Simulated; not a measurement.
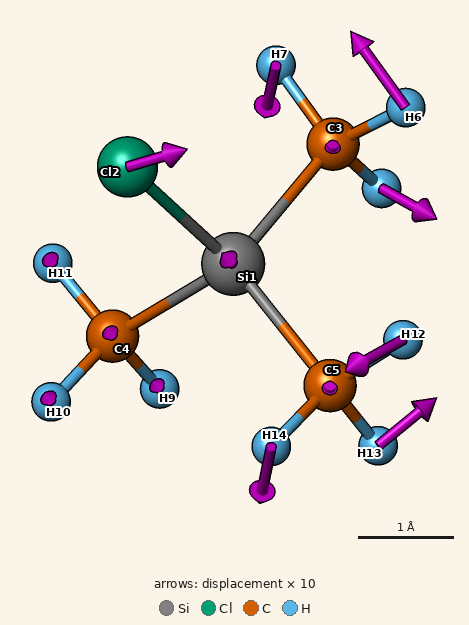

This is a relaxation of C3H9ClSi. The starting structure is drawn; purple arrows show the displacements, magnified 10 times. The two geometries are superimposed by the best rigid fit.

A ball-and-stick model, seen at a tilt.



The calculation used an electronic-structure code, RKS PBE0-D4/def2-TZVP.

Input
```yaml
crystal:
  periodic: [false, false, false]
  atoms:
    - {symbol: Si, position_ang: [-0.745136, 0.741286, 0.356399]}
    - {symbol: Cl, position_ang: [1.126861, 1.660955, 0.055848]}
    - {symbol: C, position_ang: [-1.286478, 0.052087, -1.280187]}
    - {symbol: C, position_ang: [-1.865316, 2.103605, 0.955808]}
    - {symbol: C, position_ang: [-0.505475, -0.586192, 1.631963]}
    - {symbol: H, position_ang: [-0.638285, -0.777030, -1.572784]}
    - {symbol: H, position_ang: [-1.274929, 0.816598, -2.059900]}
    - {symbol: H, position_ang: [-2.306800, -0.334889, -1.197262]}
    - {symbol: H, position_ang: [-2.869704, 1.710390, 1.139150]}
    - {symbol: H, position_ang: [-1.494215, 2.535964, 1.887606]}
    - {symbol: H, position_ang: [-1.943018, 2.902949, 0.215615]}
    - {symbol: H, position_ang: [0.110131, -1.392143, 1.226188]}
    - {symbol: H, position_ang: [-1.475504, -1.012485, 1.905860]}
    - {symbol: H, position_ang: [-0.039501, -0.191832, 2.537441]}
basis:
  gaussian: {orbitals: def2-TZVP}
hamiltonian: {xc: pbe0, dispersion: d4}
relax: {f_tol: 0.005, max_steps: 200}
```

Launched with:
```bash
dft run in.yaml --threads 4 --pin off --events-out ev --progress --plain --max-ram 66560MiB --backend cuda --devices 0, --max-vram 37GiB
```

Q: Atoms of which element are displaced furthest, and by how much?

A: Hydrogen: up to 0.10 Å, against 0.07 Å for chlorine.

Q: Describe the change and its energy.

A: Over 5 geometry steps the energy falls by 0.39 kcal/mol. Largest force component: 0.52 eV/Å at the start, 0.0018 eV/Å at the end. H14 moves most after the best rigid fit: 0.10 Å. Largest moves by element: H 0.10 Å, Cl 0.07 Å, Si 0.02 Å, C 0.02 Å. Near-neighbour distances that change, for instance: Si1–Cl2 2.107 → 2.080 Å, Si1–C3 1.856 → 1.862 Å. Bond angles that change, for instance: Cl2–Si1–C4 105.1° → 107.3°. The run took about 24 s of wall time on a shared GPU.

Hardware: one NVIDIA H100 GPU, with 4 threads of AMD EPYC 7R13. The host and GPU were shared, and the program was a development build.
